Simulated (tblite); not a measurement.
## Run report: C3H12B2O2Si, relaxed scan

The run: relaxed scan of C3H12B2O2Si, SMILES CBOB(CC)O[SiH3]. Method and program: GFN2-xTB relaxed scan under a harmonic restraint, gas phase (tblite 0.8.0).

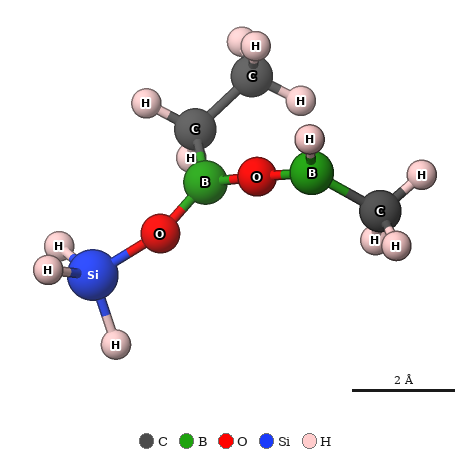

The input geometry (ball-and-stick view, seen at a tilt). Bond lengths as drawn: B–C 1.59 to 1.61 Å, B–H 1.18 Å, B–O 1.31 to 1.35 Å, C–C 1.53 Å, C–H 1.09 Å, H–Si 1.46 to 1.47 Å and O–Si 1.61 Å.

The input:
```
{"job": {"xc": "GFN2-xTB", "basis": "xTB", "coordinate": [["t", [4, 3, 2, 1], 0.5], ["t", [6, 3, 2, 1], 0.5]], "kind": "drive"}, "charge": 0, "multiplicity": 1}
C      3.147764     0.234007    -0.112561
B      1.980449     0.268898     0.972515
O      0.750665    -0.032261     0.654870
B     -0.460088    -0.322191     0.226252
C     -1.436003     0.825312    -0.346644
C     -0.804975     2.215862    -0.414548
O     -0.881354    -1.601764     0.288041
Si    -1.988280    -2.744227     0.068739
H      3.606406     1.215431    -0.214906
H      2.800924    -0.078311    -1.094109
H      3.940891    -0.444211     0.194594
H      2.214789     0.584335     2.088822
H     -2.333361     0.868698     0.275670
H     -1.777290     0.535586    -1.343531
H      0.070170     2.205080    -1.060226
H     -0.487725     2.537602     0.574811
H     -1.512402     2.945463    -0.804650
H     -3.222704    -2.206584    -0.514677
H     -1.367304    -3.705566    -0.841950
H     -2.245721    -3.290481     1.400455
```

The first line tells a small driver script what to run in tblite; the rest is the geometry in Å.

Machine: 1 CPU thread, shared host.

Launch command:
```bash
OMP_NUM_THREADS=1 python <driver script> task.json out
```

What the program printed:
```
point  coordinate     E/eV
  0     32.100     -682.16302
  1     47.100     -682.16202
  2     62.100     -682.15953
  3     77.100     -682.15919
  4     92.100     -682.15680
  5    107.000     -682.16132
  6    122.100     -682.15916
  7    137.100     -682.15930
  8    152.100     -682.15928
  9    167.100     -682.15871
 10    182.100     -682.15633
 11    197.100     -682.15618
```

Summary:

| quantity | value |
| --- | --- |
| outcome | converged |
| wall time | 8.4 s |
| peak memory | 0.19 GiB |

Hardware: one thread of Arm Neoverse N1. The machine was shared with other jobs.
